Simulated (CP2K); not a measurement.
# BHF2 (SMILES FBF) at PM6

What is the vertical singlet–triplet gap of BHF2 at PM6? 

The results are computed with CP2K 2026.2.

3 further runs of the same task are left out: 1 that didn't finish, 2 set aside as unsound or not needed.

**1. Starting point**

The species is BHF2 (4 atoms), meant as a singlet with charge 0. SMILES: `FBF`. The coordinates come from a PBE0-D4/def2-TZVP relaxation.

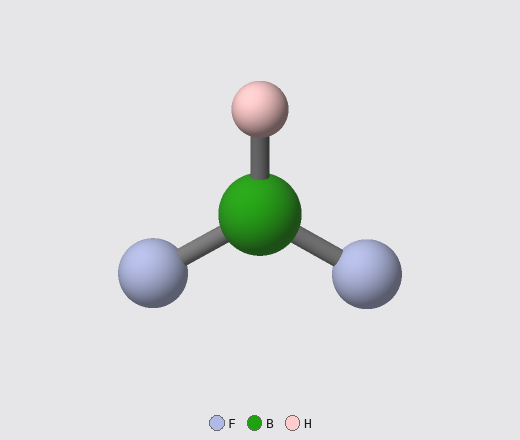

The structure, seen from a chosen angle (fluorine light blue, boron green, hydrogen pink).

**2. A single-point energy at PM6**

calc.inp

```
&GLOBAL
    PROJECT calc
    RUN_TYPE ENERGY
    PRINT_LEVEL MEDIUM
&END

&FORCE_EVAL
    METHOD Quickstep
    &DFT
        &QS
            METHOD PM6
            EPS_DEFAULT 1.0E-10
            &SE
                &COULOMB
                    CUTOFF [angstrom] 50
                    RC_RANGE [angstrom] 0
                &END
                &EXCHANGE
                    CUTOFF [angstrom] 50
                    RC_RANGE [angstrom] 0
                &END
            &END
        &END
        &POISSON
            PERIODIC NONE
            POISSON_SOLVER ANALYTIC
        &END
        &SCF
            SCF_GUESS ATOMIC
            EPS_SCF 1.0E-07
            MAX_SCF 100
            ADDED_MOS 8
            &DIAGONALIZATION
                ALGORITHM STANDARD
            &END
            &MIXING
                METHOD DIRECT_P_MIXING
                ALPHA 0.4
            &END
        &END
        &PRINT
            &MOMENTS
                PERIODIC F
                REFERENCE COM
                MAX_MOMENT 1
            &END
            &MO ON
                ENERGIES T
                OCCUPATION_NUMBERS T
                NDIGITS 6
                &EACH
                    QS_SCF 0
                &END
                ADD_LAST NUMERIC
            &END
            &HIRSHFELD OFF
            &END
        &END
    &END
    &SUBSYS
        &CELL
            ABC 10.2 9.5 9.2
            PERIODIC NONE
        &END
        &COORD
            UNIT bohr
            F      2.1813109     0.8634159    -0.6838919
            B     -0.0035905    -0.0585815     0.0476211
            F     -2.0700060     0.9990982    -0.8294008
            H     -0.1077144    -1.8039326     1.4656716
        &END
        &TOPOLOGY
            &CENTER_COORDINATES
            &END
        &END
    &END
&END
```

The run is started by

```
$ OMP_NUM_THREADS=1 cp2k.psmp -i calc.inp -o calc.out
```

Standard output, shortened:

```text
CP2K| version string:                                       CP2K version 2026.2
[...]
 GLOBAL| Method name                                                        CP2K
[...]
 GLOBAL| Run type                                                         ENERGY
[...]
 *** WARNING in qs_environment.F:2210 :: More added MOs requested than     ***
 *** available. The full set of unoccupied MOs will be used. Use           ***
 *** 'ADDED_MOS -1' to always use all available MOs and to get rid of this ***
[...]
                             - Atoms:                                          4
[...]
                             - Spherical basis functions:                     13
[...]
 Number of electrons:                                                         18
[...]
     1 P_Mix/Diag. 0.40E+00    0.0     0.83695347       -34.6236375946 -3.46E+01
[...]
    18 DIIS/Diag.  0.73E-07    0.0     0.00000009       -37.2745621046 -1.07E-13
  *** SCF run converged in    18 steps ***
  Core-core repulsion energy [eV]:                            709.42075079869983
  Core Hamiltonian energy [eV]:                             -1704.47110300831855
  Two-electron integral energy [eV]:                          -38.48413060743326
  Electronic energy [eV]:                                   -1723.71316831203512
  Total energy [eV]:                                        -1014.29241751333529
  Atomic reference energy [eV]:                              1006.88097058749213
  Heat of formation [kcal/mol]:                              -170.91203987831730
[...]
 SE_DIPOLE| Moment [Debye]          0.06437970       1.06817294      -0.86794754
 SE_DIPOLE| Derivative [a.u.]       0.00000000       0.00000000       0.00000000
 ENERGY| Total FORCE_EVAL ( QS ) energy [hartree]            -37.274562104600655
[...]
```

Wall time 0.28 s (1 thread of Arm Neoverse V1, shared host).

**3. The triplet, same level**

run.inp

```
&GLOBAL
    PROJECT run
    RUN_TYPE ENERGY
    PRINT_LEVEL MEDIUM
&END

&FORCE_EVAL
    METHOD QS
    &DFT
        MULTIPLICITY 3
        UKS T
        # Quickstep
        &QS
            METHOD PM6
            EPS_DEFAULT 1.0E-10
            &SE
                &COULOMB
                    CUTOFF [angstrom] 50
                    RC_RANGE [angstrom] 0
                &END
                &EXCHANGE
                    CUTOFF [angstrom] 50
                    RC_RANGE [angstrom] 0
                &END
            &END
        &END
        # cluster boundary conditions
        &POISSON
            PERIODIC NONE
            POISSON_SOLVER ANALYTIC
        &END
        # self-consistent field
        &SCF
            SCF_GUESS ATOMIC
            EPS_SCF 1.0E-07
            MAX_SCF 100
            ADDED_MOS 8
            &DIAGONALIZATION
                ALGORITHM STANDARD
            &END
            &MIXING
                METHOD DIRECT_P_MIXING
                ALPHA 0.4
            &END
        &END
        # extra output
        &PRINT
            &MOMENTS
                PERIODIC F
                REFERENCE COM
                MAX_MOMENT 1
            &END
            &MO ON
                ENERGIES T
                OCCUPATION_NUMBERS T
                NDIGITS 6
                &EACH
                    QS_SCF 0
                &END
                ADD_LAST NUMERIC
            &END
            &HIRSHFELD OFF
            &END
        &END
    &END
    # structure
    &SUBSYS
        &CELL
            ABC 10.2 9.5 9.2
            PERIODIC NONE
        &END
        &COORD
            UNIT bohr
            F      2.1813109     0.8634159    -0.6838919
            B     -0.0035905    -0.0585815     0.0476211
            F     -2.0700060     0.9990982    -0.8294008
            H     -0.1077144    -1.8039326     1.4656716
        &END
        &TOPOLOGY
            &CENTER_COORDINATES
            &END
        &END
    &END
&END
```

The run is started by

```
$ OMP_NUM_THREADS=1 cp2k.psmp -i run.inp -o run.out
```

Standard output, shortened:

```text
CP2K| version string:                                       CP2K version 2026.2
[...]
 GLOBAL| Method name                                                        CP2K
[...]
 GLOBAL| Run type                                                         ENERGY
[...]
 *** WARNING in qs_environment.F:2191 :: More ADDED_MOs requested for beta ***
 *** spin than available.                                                  ***
 *** WARNING in qs_environment.F:2210 :: More added MOs requested than     ***
 *** available. The full set of unoccupied MOs will be used. Use           ***
 *** 'ADDED_MOS -1' to always use all available MOs and to get rid of this ***
[...]
                             - Atoms:                                          4
[...]
                             - Spherical basis functions:                     13
[...]
 Number of electrons:                                                         10
[...]
     1 P_Mix/Diag. 0.40E+00    0.0     0.61040709       -34.6236375946 -3.46E+01
[...]
    67 DIIS/Diag.  0.60E-07    0.0     0.00000010       -37.0552736185 -4.97E-14
  *** SCF run converged in    67 steps ***
  Core-core repulsion energy [eV]:                            709.42075079869983
  Core Hamiltonian energy [eV]:                             -1697.07860532803556
  Two-electron integral energy [eV]:                          -41.33483962729457
  Electronic energy [eV]:                                   -1717.74602514168282
  Total energy [eV]:                                        -1008.32527434298322
  Atomic reference energy [eV]:                              1006.88097058749213
  Heat of formation [kcal/mol]:                               -33.30643847615598
[...]
 SE_DIPOLE| Moment [Debye]          0.07916588       1.31788552      -1.07041147
 SE_DIPOLE| Derivative [a.u.]       0.00000000       0.00000000       0.00000000
 ENERGY| Total FORCE_EVAL ( QS ) energy [hartree]            -37.055273618509403
[...]
```

Run time: 0.4 s. Hardware: 1 thread of Arm Neoverse V1, shared host.

**4. Results**

At PM6:

| quantity | value |
| --- | --- |
| singlet: total energy | -37.27456 Eh |
| singlet: dipole moment | 1.38 D |
| singlet: HOMO energy | -12.71 eV |
| singlet: LUMO energy | 0.68 eV |
| singlet: HOMO–LUMO gap | 13.39 eV |
| singlet: heat of formation | -170.9 kcal/mol |
| triplet: total energy | -37.05527 Eh |
| triplet: dipole moment | 1.70 D |
| triplet: HOMO energy (highest over α and β) | -6.69 eV |
| triplet: LUMO energy (lowest over α and β) | -3.84 eV |
| triplet: heat of formation | -33.3 kcal/mol |
| vertical energy of the triplet above the singlet | 5.967 eV |

In words: At this shape the triplet lies 5.97 eV (138 kcal/mol) above the singlet.
